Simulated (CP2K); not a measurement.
**C2H4AlFO (SMILES C=C[O][AlH][F]) at B3LYP/6-31G(d) (spherical functions)**

Aim: the energy change on altering one bond length of C2H4AlFO at B3LYP/6-31G* (spherical functions), from 2 runs. 

Program for the calculation: CP2K 2026.2.

3 further runs of the same task are left out: 1 that didn't finish, 2 set aside as unsound or not needed.

## 1. The system as given

The species is C2H4AlFO (9 atoms), meant as a singlet with charge 0. SMILES: `C=C[O][AlH][F]`. The shape is that of a PBE0-D4/def2-TZVP optimisation. This is one conformer, not always the lowest.

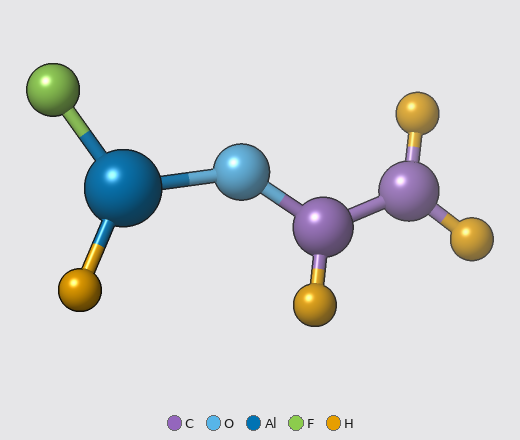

The structure, seen from a chosen angle (carbon purple, oxygen blue, aluminium blue, fluorine green, hydrogen amber).

## 2. The energy at B3LYP/6-31G(d) (spherical functions)

File molecule.xyz:

```xyz
9

C     -1.562000    -0.360100     1.103900
C     -0.728000    -0.312900     0.075500
O      0.490300     0.256500     0.139600
Al     1.800800     0.519300    -0.884800
F      3.087600     1.301600    -0.235000
H     -1.297700     0.065300     2.064100
H     -2.527700    -0.832200     0.988500
H     -0.999000    -0.743100    -0.888800
H      1.824300     0.059200    -2.380300
```

File qs.inp:

```
&GLOBAL
    PROJECT qs
    RUN_TYPE ENERGY
    PRINT_LEVEL MEDIUM
&END GLOBAL

&FORCE_EVAL
    METHOD Quickstep
    &DFT
        BASIS_SET_FILE_NAME ./6_31gs.basis
        POTENTIAL_FILE_NAME POTENTIAL
        CHARGE 0
        MULTIPLICITY 1
        # Quickstep
        &QS
            METHOD GAPW
            EPS_DEFAULT 1.0E-10
        &END QS
        &MGRID
            CUTOFF 280
            REL_CUTOFF 50
            NGRIDS 4
        &END MGRID
        # isolated system
        &POISSON
            PERIODIC NONE
            POISSON_SOLVER MULTIPOLE
        &END POISSON
        &SCF
            SCF_GUESS ATOMIC
            EPS_SCF 1.0E-07
            MAX_SCF 100
            ADDED_MOS 5
            &DIAGONALIZATION
                ALGORITHM STANDARD
            &END DIAGONALIZATION
            &MIXING
                METHOD DIRECT_P_MIXING
                ALPHA 0.4
            &END MIXING
        &END SCF
        # functional
        &XC
            &XC_FUNCTIONAL
                &HYB_GGA_XC_B3LYP
                &END HYB_GGA_XC_B3LYP
            &END XC_FUNCTIONAL
            # exact exchange
            &HF
                FRACTION 0.2
                &SCREENING
                    EPS_SCHWARZ 1.0E-10
                    SCREEN_ON_INITIAL_P F
                &END SCREENING
                &INTERACTION_POTENTIAL
                    POTENTIAL_TYPE COULOMB
                &END INTERACTION_POTENTIAL
                &MEMORY
                    MAX_MEMORY 1050
                &END MEMORY
            &END HF
        &END XC
        # extra output
        &PRINT
            &MOMENTS
                PERIODIC F
                REFERENCE COM
                MAX_MOMENT 1
            &END MOMENTS
            &MO ON
                ENERGIES T
                OCCUPATION_NUMBERS T
                NDIGITS 6
                &EACH
                    QS_SCF 0
                &END EACH
                ADD_LAST NUMERIC
            &END MO
            &LOWDIN ON
            &END LOWDIN
            &HIRSHFELD OFF
            &END HIRSHFELD
        &END PRINT
    &END DFT
    &SUBSYS
        # vacuum box
        &CELL
            ABC [angstrom] 12.6 9.1 11.4
            PERIODIC NONE
        &END CELL
        &TOPOLOGY
            COORD_FILE_NAME molecule.xyz
            COORD_FILE_FORMAT XYZ
            &CENTER_COORDINATES
            &END CENTER_COORDINATES
        &END TOPOLOGY
        &KIND C
            BASIS_SET 6-31Gs
            POTENTIAL ALL
            LEBEDEV_GRID 194
            RADIAL_GRID 100
        &END KIND
        &KIND O
            BASIS_SET 6-31Gs
            POTENTIAL ALL
            LEBEDEV_GRID 194
            RADIAL_GRID 100
        &END KIND
        &KIND Al
            BASIS_SET 6-31Gs
            POTENTIAL ALL
            LEBEDEV_GRID 194
            RADIAL_GRID 100
        &END KIND
        &KIND F
            BASIS_SET 6-31Gs
            POTENTIAL ALL
            LEBEDEV_GRID 194
            RADIAL_GRID 100
        &END KIND
        &KIND H
            BASIS_SET 6-31Gs
            POTENTIAL ALL
            LEBEDEV_GRID 194
            RADIAL_GRID 100
        &END KIND
    &END SUBSYS
&END FORCE_EVAL
```

Command:

```bash
$ OMP_NUM_THREADS=1 cp2k.psmp -i qs.inp > qs.out 2>&1
```

What it wrote:

```text
CP2K| version string:                                       CP2K version 2026.2
[...]
 GLOBAL| Method name                                                        CP2K
[...]
 GLOBAL| Run type                                                         ENERGY
[...]
 DFT| Spin restricted Kohn-Sham (RKS) calculation                            RKS
 DFT| Multiplicity                                                             1
[...]
 DFT| Charge                                                                   0
[...]
 FUNCTIONAL| HYB_GGA_XC_B3LYP:
[...]
 QS| Method:                                                                GAPW
[...]
 QS| Density cutoff [a.u.]:                                                140.0
[...]
 QS| Relative density cutoff [a.u.]:                                        25.0
[...]
                             - Atoms:                                          9
[...]
                             - Spherical basis functions:                     82
[...]
 Number of electrons:                                                         46
[...]
     1 P_Mix/Diag. 0.40E+00    5.3     0.66251648      -496.7417307080 -4.97E+02
[...]
    16 DIIS/Diag.  0.92E-07    1.5     0.00000006      -496.1984745961  1.71E-13
  *** SCF run converged in    16 steps ***
[...]
  Overlap energy of the core charge distribution:               0.00000869612128
  Self energy of the core charge distribution:               -347.28316523021431
  Core Hamiltonian energy:                                   -156.42656907829712
  Hartree energy:                                              94.32565253632984
  Exchange-correlation energy:                                -13.96182089274468
  Hartree-Fock Exchange energy:                                -9.67220638909800
[...]
                     Mulliken Population Analysis
 #  Atom  Element  Kind  Atomic population                           Net charge
       1     C        1          6.371198                             -0.371198
       2     C        1          5.825070                              0.174930
       3     O        2          8.570187                             -0.570187
       4     Al       3         12.105844                              0.894156
       5     F        4          9.453085                             -0.453085
       6     H        5          0.852647                              0.147353
       7     H        5          0.860426                              0.139574
       8     H        5          0.872231                              0.127769
       9     H        5          1.089312                             -0.089312
 # Total charge                             46.000000                 -0.000000
[...]
  Dipole moment [Debye]
    X= -0.8537678E+00 Y= -0.7968558E+00 Z= -0.1269924E+01  Total=      1.7252843
 ENERGY| Total FORCE_EVAL ( QS ) energy [hartree]           -496.198474596079848
[...]
```

Wall time 29 s (1 thread of Arm Neoverse V2, shared host); peak memory 0.72 GiB.

## 3. The distorted shape, same level

File run.inp:

```
&GLOBAL
 PROJECT_NAME run
 RUN_TYPE ENERGY
 PRINT_LEVEL MEDIUM
&END GLOBAL

&FORCE_EVAL
 METHOD QUICKSTEP
 &DFT
  BASIS_SET_FILE_NAME ./6_31gs.basis
  POTENTIAL_FILE_NAME POTENTIAL
  &QS
   METHOD GAPW
   EPS_DEFAULT 1.0E-10
  &END QS
  &MGRID
   CUTOFF 280
   REL_CUTOFF 50
   NGRIDS 4
  &END MGRID
  &POISSON
   PERIODIC NONE
   POISSON_SOLVER MULTIPOLE
  &END POISSON
  &SCF
   SCF_GUESS ATOMIC
   EPS_SCF 1.0E-07
   MAX_SCF 100
   ADDED_MOS 10
   &DIAGONALIZATION
    ALGORITHM STANDARD
   &END DIAGONALIZATION
   &MIXING
    METHOD DIRECT_P_MIXING
    ALPHA 0.4
   &END MIXING
  &END SCF
  &XC
   &XC_FUNCTIONAL
    &HYB_GGA_XC_B3LYP
    &END HYB_GGA_XC_B3LYP
   &END XC_FUNCTIONAL
   &HF
    FRACTION 0.2
    &SCREENING
     EPS_SCHWARZ 1.0E-10
    &END SCREENING
    &MEMORY
     MAX_MEMORY 1050
    &END MEMORY
   &END HF
  &END XC
  &PRINT
   &MOMENTS
    PERIODIC F
    REFERENCE COM
    MAX_MOMENT 1
   &END MOMENTS
   &MO ON
    ENERGIES T
    OCCUPATION_NUMBERS T
    NDIGITS 6
    &EACH
     QS_SCF 0
    &END EACH
    ADD_LAST NUMERIC
   &END MO
   &LOWDIN ON
   &END LOWDIN
   &HIRSHFELD OFF
   &END HIRSHFELD
  &END PRINT
 &END DFT
 &SUBSYS
  &CELL
   ABC 12.6 9.1 11.9
   PERIODIC NONE
  &END CELL
  &COORD
   C      4.458050     3.955200     6.971968
   C      5.292050     4.002400     5.943568
   O      6.510350     4.571800     6.007668
   Al     7.820850     4.834600     4.983268
   F      9.107650     5.616900     5.633068
   H      4.854490     4.593284     8.412232
   H      3.492350     3.483100     6.856568
   H      5.021050     3.572200     4.979268
   H      7.844350     4.374500     3.487768
  &END COORD
  &KIND C
   BASIS_SET 6-31Gs
   POTENTIAL ALL
   LEBEDEV_GRID 194
   RADIAL_GRID 100
  &END KIND
  &KIND O
   BASIS_SET 6-31Gs
   POTENTIAL ALL
   LEBEDEV_GRID 194
   RADIAL_GRID 100
  &END KIND
  &KIND Al
   BASIS_SET 6-31Gs
   POTENTIAL ALL
   LEBEDEV_GRID 194
   RADIAL_GRID 100
  &END KIND
  &KIND F
   BASIS_SET 6-31Gs
   POTENTIAL ALL
   LEBEDEV_GRID 194
   RADIAL_GRID 100
  &END KIND
  &KIND H
   BASIS_SET 6-31Gs
   POTENTIAL ALL
   LEBEDEV_GRID 194
   RADIAL_GRID 100
  &END KIND
 &END SUBSYS
&END FORCE_EVAL
```

Command:

```bash
$ OMP_NUM_THREADS=1 cp2k.psmp -i run.inp > run.out 2>&1
```

What it wrote, cut to the lines that bear on the results:

```text
CP2K| version string:                                       CP2K version 2026.2
[...]
 GLOBAL| Method name                                                        CP2K
[...]
 GLOBAL| Run type                                                         ENERGY
[...]
 DFT| Spin restricted Kohn-Sham (RKS) calculation                            RKS
 DFT| Multiplicity                                                             1
[...]
 DFT| Charge                                                                   0
[...]
 FUNCTIONAL| HYB_GGA_XC_B3LYP:
[...]
 QS| Method:                                                                GAPW
[...]
 QS| Density cutoff [a.u.]:                                                140.0
[...]
 QS| Relative density cutoff [a.u.]:                                        25.0
[...]
                             - Atoms:                                          9
[...]
                             - Spherical basis functions:                     82
[...]
 Number of electrons:                                                         46
[...]
     1 P_Mix/Diag. 0.40E+00    5.3     0.66220564      -496.5705867998 -4.97E+02
[...]
    15 DIIS/Diag.  0.17E-06    1.5     0.00000004      -496.1196745906 -1.71E-13
  *** SCF run converged in    15 steps ***
[...]
  Overlap energy of the core charge distribution:               0.00000764386908
  Self energy of the core charge distribution:               -347.28316523021431
  Core Hamiltonian energy:                                   -156.74079259169307
  Hartree energy:                                              94.61484787879907
  Exchange-correlation energy:                                -13.85922581504745
  Hartree-Fock Exchange energy:                                -9.64100933527421
[...]
                     Mulliken Population Analysis
 #  Atom  Element  Kind  Atomic population                           Net charge
       1     C        1          6.296189                             -0.296189
       2     C        1          5.828810                              0.171190
       3     O        2          8.559896                             -0.559896
       4     Al       3         12.107402                              0.892598
[...]
  Dipole moment [Debye]
    X= -0.8958930E+00 Y= -0.9407478E+00 Z= -0.1653896E+01  Total=      2.1030938
 ENERGY| Total FORCE_EVAL ( QS ) energy [hartree]           -496.119674590586612
[...]
```

Run time: 27 s. Hardware: 1 thread of Arm Neoverse V2, shared host; peak memory 0.72 GiB.

## 4. Outcome

Level: B3LYP/6-31G* (spherical functions).

| quantity | value |
| --- | --- |
| first shape: total energy | -496.19847 Eh |
| first shape: dipole moment | 1.73 D |
| first shape: HOMO energy | -6.39 eV |
| first shape: LUMO energy | -0.76 eV |
| first shape: HOMO–LUMO gap | 5.64 eV |
| distorted shape: total energy | -496.11967 Eh |
| distorted shape: dipole moment | 2.10 D |
| distorted shape: HOMO energy | -6.52 eV |
| distorted shape: LUMO energy | -0.78 eV |
| distorted shape: HOMO–LUMO gap | 5.74 eV |
| energy change with the C1–H6 bond stretched from 1.083 to 1.624 Å | 2.144 eV |

In words: With the C1–H6 bond stretched from 1.083 to 1.624 Å the energy rises by 2.14 eV (49 kcal/mol). The first shape isn't relaxed at this level, so the change isn't measured from a minimum.
